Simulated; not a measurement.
# 1T-NiSTe bilayer (AB) in a perpendicular field

Wanted: the out-of-plane response of the 1T-NiSTe bilayer (AB). A positive field points along +c.

Program: an electronic-structure code. Level of theory: plane-wave DFT, PBE-D3(BJ), built-in PAW. Results are calculated unless marked as measured.

### Step 1. Starting point

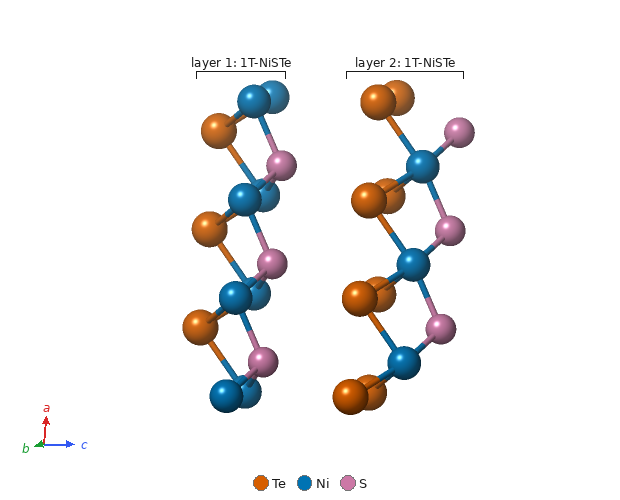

The starting structure, seen from the side, with the c axis across the page (tellurium orange, nickel blue, sulfur pink). 3×1×1 cells are drawn. Bonds to atoms that aren't drawn are left out. Some periodic images of atoms are drawn too.

The cell holds 6 atoms: 2 Te, 2 Ni and 2 S. Cell: a = 3.565 Å, b = 3.565 Å, c = 46.633 Å, α = 90.0°, β = 90.0°, γ = 120.0°. Regions: layer 1: 1T-NiSTe, 3 atoms (1 Te, 1 Ni and 1 S); layer 2: 1T-NiSTe, 3 atoms (1 Te, 1 Ni and 1 S). Vacuum lies along c.

Coordinates:

```cif
data_structure
_symmetry_space_group_name_H-M 'P 1'
_symmetry_Int_Tables_number 1
_cell_length_a 3.5650
_cell_length_b 3.5650
_cell_length_c 46.6329
_cell_angle_alpha 90.000
_cell_angle_beta 90.000
_cell_angle_gamma 120.000
_cell_volume 513.27
loop_
_atom_site_label
_atom_site_type_symbol
_atom_site_fract_x
_atom_site_fract_y
_atom_site_fract_z
_atom_site_occupancy
Te1 Te 0.66667 0.33333 0.41602 1
Ni2 Ni 0.00000 0.00000 0.44705 1
S3 S 0.33333 0.66667 0.46623 1
Te4 Te 0.00000 0.00000 0.53377 1
Ni5 Ni 0.33333 0.66667 0.56480 1
S6 S 0.66667 0.33333 0.58398 1
```

### Step 2. Relaxation

The starting cell is a guess, so the in-plane lattice and the atoms are relaxed first, with the slab cut off from its images along the normal.

File input.yaml:

```yaml
crystal:
  lattice:
    - [3.565, 0.0, 0.0]
    - [-1.7825, 3.0873805645, 0.0]
    - [0.0, 0.0, 46.6328811052]
  atoms:
    - { symbol: Te, position: [0.6666666667, 0.3333333333, 0.4160154711] }
    - { symbol: Ni, position: [0.0, 0.0, 0.4470453651] }
    - { symbol: S, position: [0.3333333333, 0.6666666667, 0.4662255481] }
    - { symbol: Te, position: [0.0, 0.0, 0.5337744519] }
    - { symbol: Ni, position: [0.3333333333, 0.6666666667, 0.564804346] }
    - { symbol: S, position: [0.6666666667, 0.3333333333, 0.5839845289] }
  periodic: [true, true, false]
kpoints:
  mp_grid: { grid: [12, 12, 1] }
hamiltonian:
  xc: pbe
  dispersion: d3bj
scf:
  occupations: { method: fermi_dirac, width: 0.05 }
  convergence: { dr2_threshold: 1.0e-09 }
relax:
  f_tol: 0.004
  max_steps: 90
  cell: {}
output:
  write_potential: true
  write_density: true
  volumetric_format: npy
```

Launch:

```console
> dft run input.yaml --threads 4 --pin off --max-ram 6144MiB --backend cpu --events-out ev --progress --plain --runs-dir out
```

Numbers of over 12 decimals in the logs are rounded to 6 here.

What it wrote:

```text
Warning: relax.cell: scf.convergence.dr2_threshold = 1e-9 eV is looser than the 1.88672334187e-10 eV advised for a relaxation that steers and ends on the stress (1e-10 eV for each atom of the cell: 6, times the square of relax.cell.stress_2d_tol = 0.05 N/m over 17.8 Å (the atoms' height at the walk's start and 5 Å past either face), 2.804e-2 GPa, over a crystal's default 0.05). What an SCF threshold leaves in a stress goes as its square root, and in the free energy as the threshold itself, and one threshold admits the most on a small cell: [figures from the program's tests cut] Set scf.convergence.dr2_threshold to 1.88672334187e-10 eV or tighter. [rest of the remark cut]
Engine: dft, x86_64-unknown-linux-gnu
Pseudopotentials: kind: paw
Pseudopotential: Te, paw, valence charge 16, recommended cutoff 420 eV (normal), Te.paw
Pseudopotential: Ni, paw, valence charge 18, recommended cutoff 420 eV (normal), Ni.paw
Pseudopotential: S, paw, valence charge 6, recommended cutoff 420 eV (normal), S.paw
Functional definition: PBE
  parameter kappa = 0.804
  parameter beta = 0.066725
  exchange = pbe_x(kappa = kappa, mu = beta*pi^2/3)
  correlation = pbe_c(beta = beta)
Crystal: 6 atoms, lattice volume = 513.265 Å³
Basis set: ecut = 420 eV, 9869 PW (Γ), exchange–correlation on 48×48×640 points (8 copies of the dense FFT grid, shifted against one another)
Bands: 48, of which v1, the nominal top of the filled ones, is band 40 counted from 1 (39 counted from 0)
Symmetry: 6 space group operations
Space group: P3m1 (ITA 156), of the structure as read, at distance tolerance 8.0e-5 Å
k-points: 19 of 144 (time reversal used)
Non-local potential: Te, projectors of the file, l = 0: 2, l = 1: 2, l = 2: 2, l = 3: 2
Non-local potential: Ni, projectors of the file, l = 0: 3, l = 1: 2, l = 2: 3, l = 3: 1
Non-local potential: S, projectors of the file, l = 0: 2, l = 1: 2, l = 2: 2
PAW form: soft (Blöchl's): semilocal exchange-correlation on the pseudo side does not see the compensation charge
PAW one-centre angular grid: Te, 590 points (default); XC on 64 Gauss nodes
PAW one-centre angular grid: Ni, 590 points (default); XC on 64 Gauss nodes
PAW one-centre angular grid: S, 110 points (default); XC on 64 Gauss nodes
Initial density: superposition of atomic densities (neutral atoms: chi_scale 0, normalization atom), corrected by the library's trained network
Initial wavefunctions: pseudopotential atomic-orbital guess
Functional: x = pbe(κ = 0.804, μ = 0.219515), c = pbe(β = 0.066725)
SCF iter   1: F=—  HF=-27446.258257 eV  |F-HF|=—  |Δ(HF+E_count)|=         —  Δρ=2.44e-3  dr2=3.32e-1  ethr=1.77e-3  ⟨swp⟩=20.4  Hψ=6621  notcnv=0
preconditioner: auto → LDOS  [metal: Δε(μ)=0.093 eV  Ē_g=7.972 eV  σ=0.050 eV  W_gap=0.42  n_scr=28 (ndim 8)  ℏωp=10.9 eV  f_vac=0.751  D(μ)=3.48/eV (n_scr^D=16)  β→1.0]
SCF iter   2: F=—  HF=-27446.255361 eV  |F-HF|=—  |Δ(HF+E_count)|=   2.90e-3  Δρ=7.51e-4  dr2=7.06e-3  ethr=4.15e-4  ⟨swp⟩=3.8  Hψ=1526  notcnv=0  defer=15
SCF iter   3: F=—  HF=-27446.256806 eV  |F-HF|=—  |Δ(HF+E_count)|=   1.44e-3  Δρ=8.23e-4  dr2=2.99e-3  ethr=8.82e-6  ⟨swp⟩=3.2  Hψ=2219  notcnv=0  defer=16
SCF iter   4: F=—  HF=-27446.256309 eV  |F-HF|=—  |Δ(HF+E_count)|=   4.97e-4  Δρ=2.36e-4  dr2=3.01e-4  ethr=3.74e-6  ⟨swp⟩=3.3  Hψ=1989  notcnv=0  defer=15
SCF iter   5: F=—  HF=-27446.256332 eV  |F-HF|=—  |Δ(HF+E_count)|=   2.26e-5  Δρ=4.41e-5  dr2=1.06e-5  ethr=3.76e-7  ⟨swp⟩=2.5  Hψ=1395  notcnv=0  defer=15
SCF iter   6: F=—  HF=-27446.256363 eV  |F-HF|=—  |Δ(HF+E_count)|=   3.13e-5  Δρ=2.68e-5  dr2=3.36e-6  ethr=1.33e-8  ⟨swp⟩=3.0  Hψ=1937  notcnv=0  defer=15
SCF iter   7: F=—  HF=-27446.256430 eV  |F-HF|=—  |Δ(HF+E_count)|=   6.65e-5  Δρ=1.35e-5  dr2=1.04e-6  ethr=4.20e-9  ⟨swp⟩=2.0  Hψ=1543  notcnv=0  defer=15
SCF iter   8: F=—  HF=-27446.256431 eV  |F-HF|=—  |Δ(HF+E_count)|=   1.27e-6  Δρ=4.47e-6  dr2=1.65e-7  ethr=1.30e-9  ⟨swp⟩=2.5  Hψ=1363  notcnv=0  defer=15
SCF iter   9: F=—  HF=-27446.256431 eV  |F-HF|=—  |Δ(HF+E_count)|=   2.59e-7  Δρ=3.21e-6  dr2=8.77e-8  ethr=2.06e-10  ⟨swp⟩=3.1  Hψ=1775  notcnv=0  defer=15
SCF iter  10: F=—  HF=-27446.256431 eV  |F-HF|=—  |Δ(HF+E_count)|=   4.40e-8  Δρ=1.92e-6  dr2=2.91e-8  ethr=1.10e-10  ⟨swp⟩=1.4  Hψ=972  notcnv=0  defer=15
SCF iter  11: F=—  HF=-27446.256431 eV  |F-HF|=—  |Δ(HF+E_count)|=   4.24e-8  Δρ=6.70e-7  dr2=1.80e-9  ethr=3.64e-11  ⟨swp⟩=2.2  Hψ=1316  notcnv=0  defer=15
SCF iter  12: F=-27446.256431 eV  HF=-27446.256431 eV  |F-HF|=6.08e-9  |Δ(HF+E_count)|=   8.36e-9  Δρ=1.23e-7  dr2=9.55e-11  ethr=1.25e-12  ⟨swp⟩=11.2  Hψ=6636  notcnv=0
SCF 1 converged in 12 iterations: F = -27446.256431 eV  dr2 = 9.55e-11
  greatest PAW one-centre occupation: 1.000 electrons in one spin orbital (limit 2), on the Ni atom at site 4 (counted from 0), in its partial waves of l = 1
relax step   1: F+E_penalty+E_count = -27446.25643120 eV  Δ(F+E_penalty+E_count) = +0.000e0 eV  max|allowed force component| = 1.527e0 eV/Å  Δτ_max = 0.0000 Å  P = +2.414 N/m  Ω = 513.265 Å³  fix = [c, alpha, beta]  reactions: c +0.000 N/m  (12 SCF iters, accepted)
Crystal: 6 atoms, lattice volume = 502.530 Å³
Basis set: ecut = 420 eV, 9761 PW (Γ), exchange–correlation on 48×48×640 points (8 copies of the dense FFT grid, shifted against one another)
Initial density: handed on by an earlier stage of this run
Initial wavefunctions: those handed on with the density
iter 1 solved again at ethr=8.83e-5 eV; its pass at ethr=3.10e-3 eV (dr2=7.06e-2 eV) is discarded
SCF iter   1: F=—  HF=-27446.511365 eV  |F-HF|=—  |Δ(HF+E_count)|=         —  Δρ=6.52e-3  dr2=7.23e-2  ethr=8.83e-5  ⟨swp⟩=3.3  Hψ=6390  notcnv=0
preconditioner: auto → LDOS  [metal: Δε(μ)=0.021 eV  Ē_g=7.802 eV  σ=0.050 eV  W_gap=0.10  n_scr=28 (ndim 8)  ℏωp=11.0 eV  f_vac=0.749  D(μ)=4.89/eV (n_scr^D=18)  β→1.0]
SCF iter   2: F=—  HF=-27446.525899 eV  |F-HF|=—  |Δ(HF+E_count)|=   1.45e-2  Δρ=2.22e-3  dr2=2.65e-2  ethr=8.83e-5  ⟨swp⟩=3.5  Hψ=1808  notcnv=0
SCF iter   3: F=—  HF=-27446.522441 eV  |F-HF|=—  |Δ(HF+E_count)|=   3.46e-3  Δρ=1.75e-3  dr2=1.27e-2  ethr=3.31e-5  ⟨swp⟩=3.1  Hψ=2081  notcnv=0
SCF iter   4: F=—  HF=-27446.520930 eV  |F-HF|=—  |Δ(HF+E_count)|=   1.51e-3  Δρ=3.69e-4  dr2=9.04e-4  ethr=1.58e-5  ⟨swp⟩=3.3  Hψ=1597  notcnv=0  defer=1
SCF iter   5: F=—  HF=-27446.520996 eV  |F-HF|=—  |Δ(HF+E_count)|=   6.60e-5  Δρ=1.37e-4  dr2=1.55e-4  ethr=1.13e-6  ⟨swp⟩=2.6  Hψ=1754  notcnv=0  defer=7
SCF iter   6: F=—  HF=-27446.521004 eV  |F-HF|=—  |Δ(HF+E_count)|=   7.82e-6  Δρ=3.87e-5  dr2=7.43e-6  ethr=1.93e-7  ⟨swp⟩=2.6  Hψ=1609  notcnv=0  defer=7
[...]
relax step   7: F+E_penalty+E_count = -27446.55710670 eV  Δ(F+E_penalty+E_count) = -1.363e-4 eV  max|allowed force component| = 1.092e-2 eV/Å  Δτ_max = 0.0052 Å  P = +0.042 N/m  Ω = 485.828 Å³  energy of the carried Pulay correction = +1.198e-3 eV  fix = [c, alpha, beta]  reactions: c +0.000 N/m  (8 SCF iters, accepted)
[...]
relax step   8: F+E_penalty+E_count = -27446.55711824 eV  Δ(F+E_penalty+E_count) = -1.155e-5 eV  max|allowed force component| = 1.915e-3 eV/Å  Δτ_max = 0.0014 Å  P = -0.002 N/m  Ω = 485.830 Å³  energy of the carried Pulay correction = +1.198e-3 eV  fix = [c, alpha, beta]  reactions: c -0.000 N/m  (6 SCF iters, accepted)
Initial wavefunctions: pseudopotential atomic-orbital guess (no wavefunctions were taken with the density)
iter 1 solved again at ethr=2.76e-6 eV; its pass at ethr=3.10e-3 eV (dr2=2.21e-3 eV) is discarded
SCF iter   1: F=—  HF=-27446.555826 eV  |F-HF|=—  |Δ(HF+E_count)|=         —  Δρ=2.80e-5  dr2=6.53e-7  ethr=2.76e-6  ⟨swp⟩=5.4  Hψ=10334  notcnv=0
eigensolver tolerance schedule: the retry pair's looser diagonalisation over-reported the residual by 3377.31 of it (diagonalisation noise at an unbounded share of the residual, at the tolerance the schedule requests for it); recorded, not acted on — ethr = c·dr2/N_el stays at c = 1.0e-1
preconditioner: auto → LDOS  [metal: Δε(μ)=0.091 eV  Ē_g=7.891 eV  σ=0.050 eV  W_gap=0.42  n_scr=28 (ndim 8)  ℏωp=11.2 eV  f_vac=0.749  D(μ)=3.55/eV (n_scr^D=16)  β→1.0]
SCF iter   2: F=—  HF=-27446.555861 eV  |F-HF|=—  |Δ(HF+E_count)|=   3.50e-5  Δρ=1.84e-4  dr2=1.24e-4  ethr=8.16e-10  ⟨swp⟩=5.7  Hψ=3287  notcnv=0
SCF iter   3: F=—  HF=-27446.555842 eV  |F-HF|=—  |Δ(HF+E_count)|=   1.95e-5  Δρ=4.44e-5  dr2=1.18e-5  ethr=8.16e-10  ⟨swp⟩=3.7  Hψ=2185  notcnv=0
SCF iter   4: F=—  HF=-27446.555850 eV  |F-HF|=—  |Δ(HF+E_count)|=   7.98e-6  Δρ=5.50e-5  dr2=9.48e-6  ethr=8.16e-10  ⟨swp⟩=3.6  Hψ=2194  notcnv=0
SCF iter   5: F=—  HF=-27446.555849 eV  |F-HF|=—  |Δ(HF+E_count)|=   1.39e-6  Δρ=5.04e-6  dr2=1.76e-7  ethr=8.16e-10  ⟨swp⟩=2.8  Hψ=1966  notcnv=0
SCF iter   6: F=—  HF=-27446.555850 eV  |F-HF|=—  |Δ(HF+E_count)|=   1.30e-6  Δρ=1.14e-6  dr2=4.97e-9  ethr=2.20e-10  ⟨swp⟩=2.9  Hψ=1790  notcnv=0
SCF iter   7: F=—  HF=-27446.555850 eV  |F-HF|=—  |Δ(HF+E_count)|=   2.41e-7  Δρ=7.29e-7  dr2=2.10e-9  ethr=6.21e-12  ⟨swp⟩=3.3  Hψ=1873  notcnv=0
iter 8 met the thresholds in force, and the SCF goes on: an eigenvalue changes by 1.87 meV, over its tolerance of 1.03 meV (output.eigenvalues, Limitations)
SCF iter   8: F=-27446.555850 eV  HF=-27446.555850 eV  |F-HF|=9.08e-9  |Δ(HF+E_count)|=   1.49e-8  Δρ=8.79e-8  dr2=3.17e-11  ethr=1.25e-12  ⟨swp⟩=17.6  Hψ=7224  notcnv=0
iter 9 met the thresholds in force, and the SCF goes on: an eigenvalue changes by 2.96 meV, over its tolerance of 1.03 meV (output.eigenvalues, Limitations)
SCF iter   9: F=-27446.555850 eV  HF=-27446.555850 eV  |F-HF|=1.69e-9  |Δ(HF+E_count)|=   7.29e-9  Δρ=5.23e-8  dr2=1.65e-11  ethr=1.00e-12  ⟨swp⟩=9.3  Hψ=5598  notcnv=0
Mixer restart at iter 9: flushing history
SCF iter  10: F=-27446.555850 eV  HF=-27446.555850 eV  |F-HF|=6.20e-8  |Δ(HF+E_count)|=   2.43e-9  Δρ=1.29e-6  dr2=6.25e-8  ethr=1.00e-12  ⟨swp⟩=2.0  Hψ=1032  notcnv=0  κ⁻¹=1.0e0(r=1)
SCF iter  11: F=-27446.555850 eV  HF=-27446.555850 eV  |F-HF|=5.57e-10  |Δ(HF+E_count)|=  8.59e-10  Δρ=1.90e-7  dr2=2.89e-10  ethr=1.00e-12  ⟨swp⟩=10.1  Hψ=5739  notcnv=0
SCF 9 converged in 11 iterations: F = -27446.555850 eV  dr2 = 2.89e-10
relax step   9: F+E_penalty+E_count = -27446.55585008 eV  Δ(F+E_penalty+E_count) = +1.268e-3 eV  max|allowed force component| = 1.960e-3 eV/Å  Δτ_max = 0.0000 Å  P = +0.005 N/m  Ω = 485.830 Å³  fix = [c, alpha, beta]  reactions: c +0.000 N/m  stress off target by 5.05e-3 N/m on what of the cell is left free  SCF on the basis re-selected at this cell (its energy is not comparable with the rows above)  (11 SCF iters)
basis re-selected at this cell: Δ(F+E_penalty+E_count) = +1.268e-3 eV, ΔP = +0.007 N/m vs the last step (what re-selecting the basis moved, of the pressure what is left beyond the Pulay correction that the steps carried, after the strain that the cell walked since its last selection, with what the two solves' SCF thresholds leave and, on support functions, any second-order correction that the steps lacked; it is no m [...]
WARN: The output density's exchange-correlation potential varies sharply where the density is thin. Do not read a vacuum level from v_tot or v_xc, or from such a field of the output density. On a cell that repeats whose density bears no net charge and no dipole along the vacuum's axis use v_es (v_loc + v_h of the components); under efield.dipole_correction with no amplitude use v_es + v_field, which holds any externa [...]
SCF converged after 11 iterations
an eigenvalue changed by more than its tolerance at an iteration that met the thresholds in force, so the SCF went on 2 times, its first undamped step at iteration 9: the last check found none over its tolerance
Free energy (F): -27446.555850 eV
Harris-Foulkes:  -27446.555850 eV  (|F-HF|=5.57e-10)
Internal energy: -27446.525612 eV  (E = F + TS)
E sigma→0 (E₀):  -27446.540731 eV
Entropy (-TS):   -0.030238 eV (-5.040 meV/atom)
Fermi energy:    -5.023432 eV
--- Per-component energies (eV) ---
  E_band       = -2538.591498
  E_kinetic    = 1141.147230
  E_local      = -477343.670438  (includes V_loc(G=0)·N_el)
  E_nonlocal   = 707.764601
  E_hartree    = 237689.572141
  E_xc         = -612.969043
  E_vxc        = -602.757926  (∫ρ·V_xc dr)
  E_paw        = -13784.726354  (= ΣΔE_a)
  E_vpaw       = -1820.219020  (= ΣTr[D̂ρ^β])
  E_aug_tail   = 0.000587  (compensation charges beyond the density's cutoff)
  E_ewald      = 224758.540525
  E_disp       = -2.184861  (pairwise vdW)
  E_smearing   = -0.030238  (= −TS)
  E_closure    = 0.000000  (closes the sum)
  Σ components = -27446.555850   (vs F -27446.555850, Δ=0.00e0)
--- Forces (eV/Å), atoms counted from 1 ---
  atom   1  Te     0.00000000     0.00000000     0.00086592
  atom   2  Ni     0.00000000    -0.00000000    -0.00137066
  atom   3  S     -0.00000000    -0.00000000    -0.00021801
  atom   4  Te     0.00000000     0.00000000     0.00196016
  atom   5  Ni     0.00000000    -0.00000000     0.00020308
  atom   6  S      0.00000000     0.00000000    -0.00144135
  max |Σ_I F_I| component: 8.59e-7 eV/Å
--- 2D stress c σ (N/m, compression-positive) ---
        0.005048      -0.000000       0.000000
       -0.000000       0.005048       0.000000
        0.000000       0.000000       0.000000
  P = ½ c Tr σ = 0.0050 N/m
--- Band table (eV; the first three rows and the last of 19) ---
  k-point 0: bands = [... 36 lower, -4.8205, -4.5635, -4.4618, -4.4618, -2.7698, -2.7698, -2.6669, -2.6669, ... 4 higher]
  k-point 1: bands = [... 36 lower, -4.9377, -4.8206, -4.5780, -4.3707, -3.4201, -3.1954, -2.9226, -2.7528, ... 4 higher]
  k-point 2: bands = [... 36 lower, -5.2656, -5.2626, -4.9133, -4.8400, -4.2549, -3.9001, -3.2355, -2.9277, ... 4 higher]
  k-point 18: bands = [... 36 lower, -6.7225, -6.5603, -6.4103, -6.3228, -5.3861, -5.3274, -4.0101, -3.8130, ... 4 higher]
  the weakly bound empty levels are not read free of the cell's end (no_gap_told)
--- Relaxed structure (8 steps of the walk, 7 accepted, 1 SCFs on fresh bases) ---
  F+E_penalty+E_count = -27446.55585008 eV   max|allowed force component| = 1.960e-3 eV/Å   (the final SCF, on the basis selected at the relaxed cell)
  cell:  # Å, volume = 485.8296 Å³
    - [3.468411, 0, 0]
    - [-1.734205, 3.003732, 0]
    - [0, 0, 46.6328811052]
  atoms:
    - { symbol: Te, position: [0.666667, 0.333333, 0.414701] }
    - { symbol: Ni, position: [8.88545599881746e-19, 0, 0.448881] }
    - { symbol: S, position: [0.333333, 0.666667, 0.472384] }
    - { symbol: Te, position: [-2.598669953585428e-18, 0, 0.528406] }
    - { symbol: Ni, position: [0.333333, 0.666667, 0.562511] }
    - { symbol: S, position: [0.666667, 0.333333, 0.584966] }
```

Run time: 92 s. Hardware: 4 threads of Intel Xeon Platinum 8488C (Sapphire Rapids), shared host; peak memory 1.1 GiB; 5.9 min of CPU time.

This run has no spin polarisation, although Ni can carry a moment.

Relaxation path:

| step | energy less that of the first step (eV) | largest force component (eV/Å) | volume (Å³) |
| --- | --- | --- | --- |
| 1 | 0.0000 | 1.5272 | 513.27 |
| 2 | -0.2646 | 0.3134 | 502.53 |
| 3 | -0.2549 | 0.3585 | 494.95 |
| 4 | -0.2944 | 0.2197 | 487.42 |
| 5 | -0.2993 | 0.0850 | 488.21 |
| 6 | -0.3005 | 0.0209 | 486.72 |
| 7 | -0.3007 | 0.0109 | 485.83 |
| 8 | -0.3007 | 0.0019 | 485.83 |
| 9* | -0.2994 | 0.0020 | 485.83 |

Relaxation steps marked * repeat the geometry before them on a plane-wave basis chosen anew for their cell, so energy and pressure can jump there. Relaxation step 3 was tried and not accepted.

The run keeps the 6 symmetry operations that it works with, so distortions that break them were not tested.

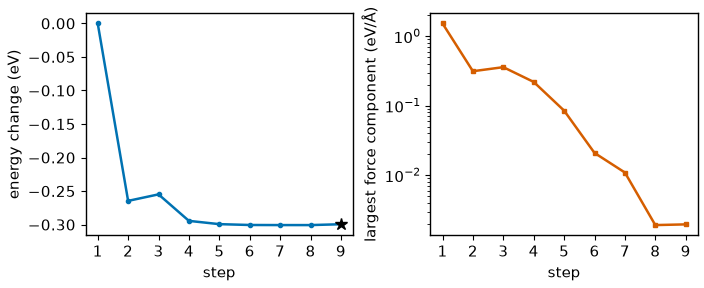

Energy and largest force along the relaxation. Stars mark steps on a basis chosen anew.

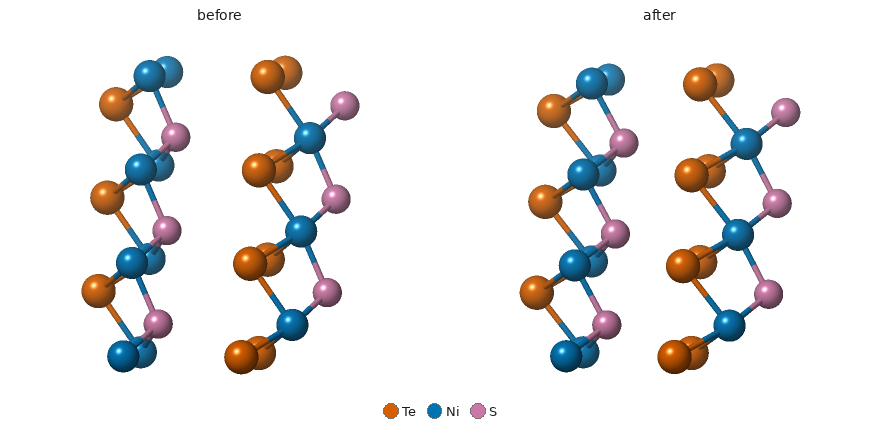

Before and after, at one scale. Bonds to atoms that aren't drawn are left out.

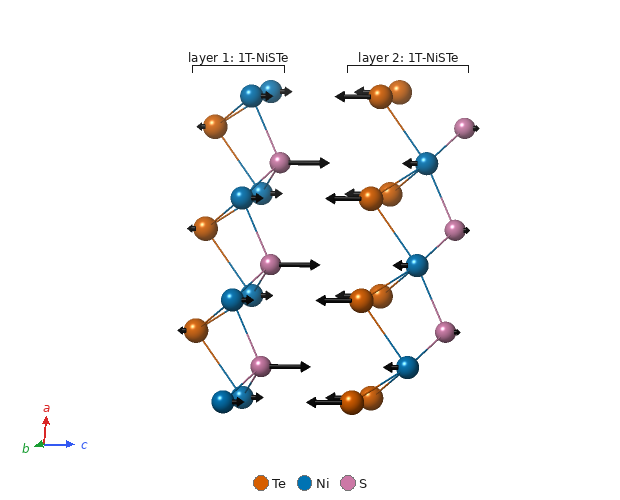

Displacements in the relaxation, exaggerated, measured against the changing cell; the longest in the cell stands for 0.29 Å. Bonds to atoms that aren't drawn are left out. 3×1×1 cells are drawn. Some periodic images of atoms are drawn too.

| cell as run | before | after | change |
| --- | --- | --- | --- |
| a (Å) | 3.565 | 3.468 | -2.7 % |
| b (Å) | 3.565 | 3.468 | -2.7 % |

The atoms that moved most (Å, along periodic axes as changes of fractional coordinates times the final cell, across vacuum about the mean position):

| atom | dx | dy | dz | length |
| --- | --- | --- | --- | --- |
| S3 | 0.000 | 0.000 | 0.287 | 0.287 |
| Te4 | 0.000 | 0.000 | -0.250 | 0.250 |
| Ni5 | 0.000 | 0.000 | -0.107 | 0.107 |
| Ni2 | 0.000 | 0.000 | 0.086 | 0.086 |
| Te1 | 0.000 | 0.000 | -0.061 | 0.061 |
| S6 | 0.000 | 0.000 | 0.046 | 0.046 |

The relaxed structure:

```xyz
6
Lattice="3.4684 0.0000 0.0000 -1.7342 3.0037 0.0000 0.0000 0.0000 46.6329" Properties=species:S:1:pos:R:3
Te    1.7342    1.0012   19.3387
Ni    0.0000    0.0000   20.9326
S     0.0000    2.0025   22.0286
Te    0.0000    0.0000   24.6411
Ni    0.0000    2.0025   26.2315
S     1.7342    1.0012   27.2786
```

This step gave:

```
energy at zero smearing : -27446.5407 eV
```

The lattice constant a goes from 3.565 to 3.468 Å.

(Part 1 of 3 ends here.)

[Logs are printed without paths, hosts, clocks, repeated set-up lines and the standing remarks that a program may print on its own settings, such as how far it seeks lower states.]

[Hosts, paths, dates, database ids (printed as entryN), source tags and the programs' standing remarks are cut or masked in the printed files.]

[Maps of the electrostatic potential energy from the program leave out the sawtooth potential of an applied field or a dipole correction, so their vacuum need not be flat; planar profiles and work functions include it.]
